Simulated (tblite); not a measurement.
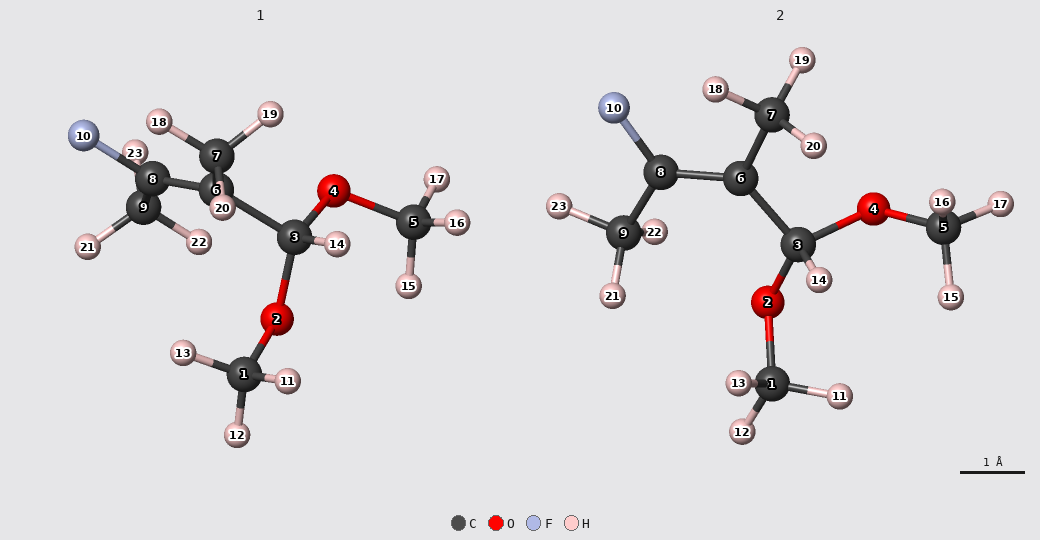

Two geometries of C₇H₁₃FO₂, drawn at one scale. One is the start of a relaxation, the other its converged end. A ball-and-stick model, seen at a tilt.

Method: GFN2-xTB geometry optimisation, gas phase in tblite. 

Q: Which one is relaxed?

A: Structure 1 is the relaxed one. H23 moves most after the best rigid fit: 2.04 Å. By element the largest moves are H 2.04 Å, C 1.33 Å, O 0.88 Å, F 0.52 Å. Among the contacts that change: O2–C3 1.363 → 1.418 Å, C3–C6 1.469 → 1.517 Å, O4–C5 1.369 → 1.414 Å, C1–H13 1.134 → 1.095 Å. Among the angles between lasting bonds that change: O2–C1–H12 114.8° → 106.2°, C9–C8–F10 120.5° → 112.1°, C6–C8–C9 121.9° → 129.4°. Groups turn about O2–C3 by about 55°, C3–C6 by about 55°, C8–C9 by about 55°. After 208 geometry steps the energy has fallen by 102.6 kJ/mol. The run took 1.6 s on 1 thread of Arm Neoverse V2, with other jobs on the host.
